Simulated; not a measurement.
Single-point calculation of SiH3O3

System: SiH3O3, multiplicity 2.
Method: PBE/def2-SVP, UKS.

The geometry was optimised with r2SCAN/def2-SVP.

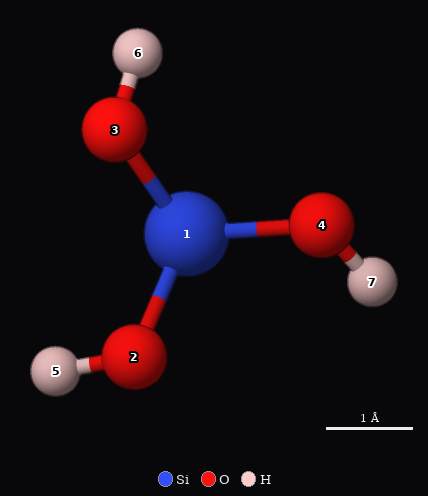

Figure 1. The structure (ball-and-stick view, seen on its broad side; atoms are numbered from 1 in the order of the input).

## The input
```yaml
basis:
  gaussian: {orbitals: def2-SVP}
crystal:
  periodic: [false, false, false]
  atoms:
    - symbol: Si
      position_ang: [1.168530, 0.290559, 1.045987]
    - symbol: O
      position_ang: [0.688419, 1.878966, 1.157989]
    - symbol: O
      position_ang: [2.765921, 0.208532, 1.501840]
    - symbol: O
      position_ang: [0.278958, -0.590827, 2.140529]
    - symbol: H
      position_ang: [1.149114, 2.495823, 0.575860]
    - symbol: H
      position_ang: [3.160878, -0.671926, 1.482947]
    - symbol: H
      position_ang: [-0.672630, -0.616847, 1.981287]
magnetization: {spin_polarized: true, initial_magnetization: 1}
hamiltonian: {xc: {name: PBE}}
```

Launch command:
```bash
dft run molecule.yaml --threads 8 --pin off --max-ram 17400MiB --events-out events.jsonl --progress --plain --runs-dir runs
```

## The program's output
```
Functional definition: PBE
  name "PBE"
  parameter kappa = 0.804
  parameter beta = 0.06672455060314922
  exchange = pbe_x(kappa = kappa, mu = beta*pi^2/3)
  correlation = pbe_c(beta = beta)
799 factors; their error is unknown
mean field evaluation 1: about -14038.0303 eV, gradient 6.3e1 eV
mean field evaluation 2: about -13986.5675 eV, gradient 1.3e2 eV
mean field evaluation 4: about -14051.7351 eV, gradient 3.4e0 eV
mean field evaluation 8: about -14051.7922 eV, gradient 1.4e-1 eV
mean field evaluation 16: about -14051.7485 eV, gradient 4.5e-5 eV
mean field -14051.74853280 eV, -516.3922339633 hartree, gradient 4.5e-5 eV, S^2 0.751346; 0 other end points of the search recorded, 0 dependent functions left out
reference -14051.74856334 eV, -516.3922350856 hartree; 21, 20 occupied and 54, 55 virtual orbitals, 799 factors
Total energy: -14051.74856334 eV, -516.3922350856 hartree
```

## Summary

| quantity | value |
| --- | --- |
| outcome | converged |
| total energy | −516.392235 hartree |
| basis functions | 75 |
| ⟨S²⟩ | 0.751 |
| SCF solution under orbital rotations | stable |
| hardware | 8 threads of AMD EPYC (Zen 5), 32 GiB of memory available, shared host |
| peak memory | 0.15 GiB |

Timing: the run behind this (7 atoms in its input) took 0.18 s (wall time) on 8 threads of AMD EPYC 9R45 (Zen 5). The machine was shared with other jobs. The program was a development build.
